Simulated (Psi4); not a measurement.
# revPBE/cc-pVDZ run of C3H5N (isocyanoethane)

What is the vertical singlet–triplet gap of C3H5N (isocyanoethane) at revPBE/cc-pVDZ? 

Program for the calculation: Psi4 1.11.

6 further runs of the same task are left out: 5 that didn't finish, 1 set aside as unsound or not needed.

**1. The structure to begin with**

The species is C3H5N (9 atoms), meant as a singlet with charge 0. As SMILES, `[C-]#[N+]CC`. The coordinates come from a PBE0-D4/def2-TZVP relaxation.

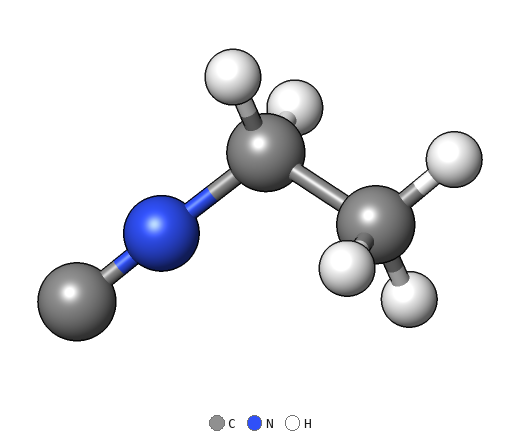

The structure, seen from a chosen angle (carbon grey, nitrogen blue, hydrogen white).

**2. Energy and forces at revPBE/cc-pVDZ**

calc.in reads:

```
memory 2.2 GB

molecule {
  0 1
  C      1.232650     0.046730    -2.266050
  N      0.858980     0.253530    -1.182610
  C      0.382160     0.480090     0.131970
  C     -0.724640    -0.489270     0.504440
  H      1.227830     0.386240     0.818170
  H      0.029280     1.513070     0.189220
  H     -0.368360    -1.519080     0.457970
  H     -1.572560    -0.386940    -0.173920
  H     -1.065320    -0.284360     1.520790
  symmetry c1
}

set {
  basis cc-pVDZ
  puream true
  e_convergence 1e-09
  d_convergence 1e-08
  scf_type pk
  dft_radial_points 99
  dft_spherical_points 590
}

E, wfn = gradient("revpbe", return_wfn=True)
oeprop(wfn, "LOWDIN_CHARGES", "MULLIKEN_CHARGES", "DIPOLE", title="REVPBE")
```

The run is started by

```console
$ psi4 -i calc.in -o calc.out -n 1
```

calc.out:

```text
[...]
  Running in c1 symmetry.
[...]
  Nuclear repulsion =  105.715644660212362
[...]
  Multiplicity = 1
[...]
  Nalpha       = 15
  Nbeta        = 15
[...]
    Number of basis functions: 81
[...]
   @RKS iter   1:  -171.65325542608636   -2.32997e-01   9.67315e-03 DIIS/ADIIS
[...]
   @RKS iter  12:  -171.98908139266612   -7.81597e-12   9.45369e-09 DIIS
[...]
    Orbital Energies [Eh]
    ---------------------
    Doubly Occupied:
       1A    -14.034071     2A     -9.979148     3A     -9.924569
       4A     -9.921847     5A     -0.874172     6A     -0.731955
       7A     -0.622205     8A     -0.495892     9A     -0.446073
      10A     -0.400968    11A     -0.358780    12A     -0.349645
      13A     -0.291971    14A     -0.288519    15A     -0.242701
[...]
  @RKS Final Energy:  -171.98908139266612
   => Energetics <=
    Nuclear Repulsion Energy =            105.7156446602123623
    One-Electron Energy =                -439.4581974828885791
    Two-Electron Energy =                 186.7085541939993902
    DFT Exchange-Correlation Energy =     -24.9550827639893136
    Empirical Dispersion Energy =           0.0000000000000000
    VV10 Nonlocal Energy =                  0.0000000000000000
    Total Energy =                       -171.9890813926661224
[...]
  -Total Gradient:
     Atom            X                  Y                   Z
    ------   -----------------  -----------------  -----------------
       1       -0.020150759353     0.011084382553     0.058289627611
       2        0.014833371065    -0.009652217173    -0.045577058595
       3        0.001464309024     0.001619223933     0.000106672987
       4       -0.000393878561    -0.000870330815    -0.000800675085
       5       -0.008699210293     0.000357953844    -0.007517537018
       6        0.003322339746    -0.010941700966    -0.001207748634
       7       -0.003220853624     0.010839938760     0.000306893698
       8        0.009050625344    -0.000698868027     0.006746449889
       9        0.003794498976    -0.001736085129    -0.010343274354
[...]
 Multipole Moments:
 ------------------------------------------------------------------------------------
     Multipole            Electronic (a.u.)      Nuclear  (a.u.)        Total (a.u.)
 ------------------------------------------------------------------------------------
 L = 1.  Multiply by 2.5417464519 to convert [e a0] to [Debye]
 Dipole X            :          2.8570527           -3.4250241           -0.5679714
 Dipole Y            :          0.7817639           -0.5891335            0.1926305
 Dipole Z            :         -4.0443860            5.4722932            1.4279072
 Magnitude           :                                                    1.5487469
[...]
  Mulliken Charges: (a.u.)
   Center  Symbol    Alpha    Beta     Spin     Total
       1     C     3.11339  3.11339  0.00000 -0.22678
       2     N     3.51584  3.51584  0.00000 -0.03169
       3     C     2.96670  2.96670  0.00000  0.06660
       4     C     3.01346  3.01346  0.00000 -0.02692
       5     H     0.47427  0.47427  0.00000  0.05145
       6     H     0.47427  0.47427  0.00000  0.05146
       7     H     0.47829  0.47829  0.00000  0.04341
       8     H     0.47829  0.47829  0.00000  0.04342
       9     H     0.48548  0.48548  0.00000  0.02904
   Total alpha = 15.00000, Total beta = 15.00000, Total charge =  0.00000
[...]
```

Wall time 50 s (1 thread of AMD EPYC 7R43 (Zen 3), shared host); peak memory 1.4 GiB.

**3. The triplet: the energy at U-revPBE/cc-pVDZ**

c3h5n.dat reads:

```
memory 2200 mb

molecule mol {
  0 3
  C      2.32937091     0.08830690    -4.28221388
  N      1.62323695     0.47910226    -2.23480901
  C      0.72217774     0.90723862     0.24938716
  C     -1.36937114    -0.92458630     0.95325345
  H      2.32026243     0.72988782     1.54611722
  H      0.05533118     2.85928791     0.35757398
  H     -0.69609952    -2.87064516     0.86543787
  H     -2.97170771    -0.73121063    -0.32866117
  H     -2.01316304    -0.53736252     2.87387659
  units au
  symmetry c1
}

set basis cc-pVDZ
set reference uks
set puream true
set e_convergence 1e-09
set d_convergence 1e-08
set scf_type pk
set dft_radial_points 99
set dft_spherical_points 590
set maxiter 100

energy("revpbe")
```

The run is started by

```console
$ psi4 -i c3h5n.dat -o c3h5n.out -n 1
```

c3h5n.out:

```text
[...]
  Running in c1 symmetry.
[...]
  Nuclear repulsion =  105.715644705190613
[...]
  Multiplicity = 3
[...]
  Nalpha       = 16
  Nbeta        = 14
[...]
    Number of basis functions: 81
[...]
   @UKS iter   1:  -171.35590347676771    6.43545e-02   1.09260e-02 DIIS/ADIIS
[...]
   @UKS iter  15:  -171.77273891672291   -4.23483e-12   8.98497e-09 DIIS
[...]
   @S^2 Observed:                2.014226165E+00
[...]
    Orbital Energies [Eh]
    ---------------------
    Alpha Occupied:
       1A    -14.020579     2A     -9.972280     3A     -9.963952
       4A     -9.900972     5A     -0.866051     6A     -0.718922
       7A     -0.605807     8A     -0.482140     9A     -0.429136
      10A     -0.388095    11A     -0.368517    12A     -0.337105
      13A     -0.337038    14A     -0.297634    15A     -0.292314
      16A     -0.039331
    Alpha Virtual:
      17A     -0.031249    18A      0.047517    19A      0.086753
      20A      0.092483    21A      0.111886    22A      0.137775
      23A      0.155298    24A      0.192473    25A      0.269432
[...]
  @UKS Final Energy:  -171.77273891672291
   => Energetics <=
    Nuclear Repulsion Energy =            105.7156447051906127
    One-Electron Energy =                -439.4483448750401067
    Two-Electron Energy =                 186.9437568846097406
    DFT Exchange-Correlation Energy =     -24.9837956314831224
    Empirical Dispersion Energy =           0.0000000000000000
    VV10 Nonlocal Energy =                  0.0000000000000000
    Total Energy =                       -171.7727389167229148
[...]
 Multipole Moments:
 ------------------------------------------------------------------------------------
     Multipole            Electronic (a.u.)      Nuclear  (a.u.)        Total (a.u.)
 ------------------------------------------------------------------------------------
 L = 1.  Multiply by 2.5417464519 to convert [e a0] to [Debye]
 Dipole X            :          3.2730210           -3.4250241           -0.1520031
 Dipole Y            :          0.6699702           -0.5891335            0.0808367
 Dipole Z            :         -5.0374250            5.4722932            0.4348682
 Magnitude           :                                                    0.4677070
[...]
```

It took 64 s on 1 thread of AMD EPYC 7R43 (Zen 3), shared host; peak memory 1.4 GiB.

**4. Outcome**

Level: revPBE/cc-pVDZ.

| quantity | value |
| --- | --- |
| singlet: total energy | -171.98908 Eh |
| singlet: dipole moment | 3.94 D |
| singlet: HOMO energy | -6.60 eV |
| singlet: LUMO energy | 0.03 eV |
| singlet: HOMO–LUMO gap | 6.64 eV |
| singlet: largest force on an atom | 3.222 eV/Å |
| triplet: total energy | -171.77274 Eh |
| triplet: dipole moment | 1.19 D |
| triplet: HOMO energy (highest over α and β) | -1.07 eV |
| triplet: ⟨S²⟩ | 2.014 |
| vertical energy of the triplet above the singlet | 5.887 eV |

What this shows: At this shape the triplet lies 5.89 eV (136 kcal/mol) above the singlet. The largest force (singlet) is 3.22 eV/Å: the shape isn't a stationary point for this species at this level.
